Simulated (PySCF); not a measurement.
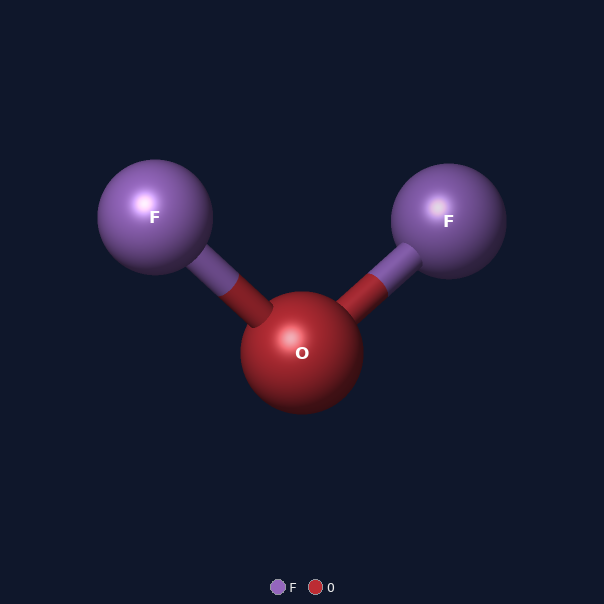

Computed geometry: PBE0-D3(BJ)/def2-SVP optimisation. No frequency run is at hand to confirm it as a minimum. Program: PySCF 2.14.0.

Compare dipole (D), HOMO–LUMO gap (eV), HOMO energy (eV) at these levels: B97-D/pcSseg-2; KT3/pcSseg-2; LDA/pcSseg-2; PBE/pcSseg-2; PBE0/def2-SVPD; WP04/pcSseg-2.

```csv
level,dipole (D),HOMO–LUMO gap (eV),HOMO energy (eV)
B97-D/pcSseg-2,0.25,3.95,−7.57
KT3/pcSseg-2,0.27,4.23,−7.80
LDA/pcSseg-2,0.22,3.66,−7.65
PBE/pcSseg-2,0.23,3.84,−7.45
PBE0/def2-SVPD,0.26,7.68,−9.92
WP04/pcSseg-2,0.32,5.91,−11.08
```

Run times: 6 timed runs behind this (inputs of 3 atoms) needed 2.1 to 5.2 s of wall time each (median 3 s), on one thread of Arm Neoverse V1. The hosts were shared, so the times are rough.
